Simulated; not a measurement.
BH2O (SMILES [BH]O): the energy, rung by rung

The species is BH2O (4 atoms), meant as a doublet with charge 0. SMILES: `[BH]O`. The coordinates come from a PBE0-D4/def2-TZVP relaxation.

```tsv
atom	x (Å)	y (Å)	z (Å)
B	-0.0061	-0.4855	0.3883
O	0.1197	0.5445	-0.4486
H	-1.0642	-1.0324	0.5403
H	1.0061	0.9132	-0.5003
```

Each level gives the energy change with the B1–H3 bond stretched from 1.201 to 1.801 Å (eV). The values are calculated.

```
            level                    kind  program  value (eV)  less FCI/STO-3G  CPU time (all runs)
      UPBE/STO-3G                     GGA  unnamed        2.28            -0.07                1.6 s
     UPBE0/STO-3G           global hybrid  unnamed        2.55            +0.20                1.6 s
   U-wB97X/STO-3G  range-separated hybrid  unnamed        2.61            +0.26                7.7 s
UCAM-B3LYP/STO-3G  range-separated hybrid  unnamed        2.56            +0.21                  2 s
  UCCSD(T)/STO-3G   coupled cluster or CI  unnamed        2.36            +0.01                0.2 s
     UCCSD/STO-3G   coupled cluster or CI  unnamed        2.39            +0.04               0.19 s
 UCCSDT(Q)/STO-3G   coupled cluster or CI  unnamed        2.35             0.00               0.82 s
   UCCSDTQ/STO-3G   coupled cluster or CI  unnamed        2.35             0.00                 25 s
       FCI/STO-3G    full CI, core frozen  unnamed        2.35             0.00                0.7 s
```

FCI/STO-3G is exact within its basis and frozen core, so for wave-function methods in that basis the difference is their error; functionals converge differently with the basis, so for them it is only a difference. The first shape isn't each level's own minimum. The values span 2.28 to 2.61 eV. Spin contamination of the reference (⟨S²⟩ at least 0.1 too high) touches UCCSD(T)/STO-3G, UCCSD/STO-3G, UCCSDT(Q)/STO-3G, UCCSDTQ/STO-3G (up to 0.17 too high). All rows use very small basis sets, so none should be taken for the real molecule's value. In so small a basis fixed costs decide the times, and correlated methods can beat functionals. Times are those of the runs behind each value, whatever else they computed, on shared processors: orders of magnitude only.

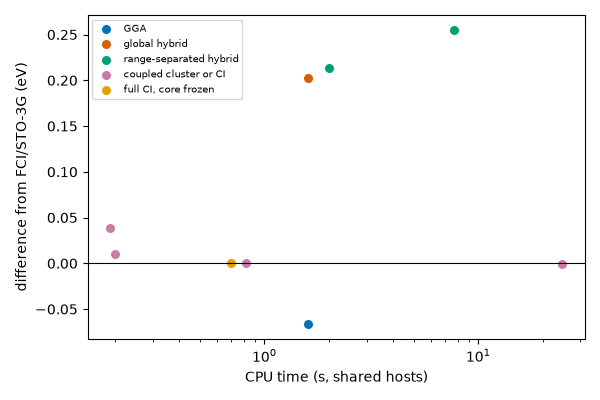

Difference from FCI/STO-3G against processor time, one point a level.

Time and hardware: 18 timed runs behind this (inputs of 4 atoms) took 0.1 to 13 s of wall time each (median 0.8 s), on one thread of Arm Neoverse V2. Launch command of the longest: `dft run molecule.yaml --threads 1 --pin off --max-ram 2610MiB --events-out events.jsonl --progress --plain --runs-dir runs`. The hosts were shared with other jobs. The program was a development build.
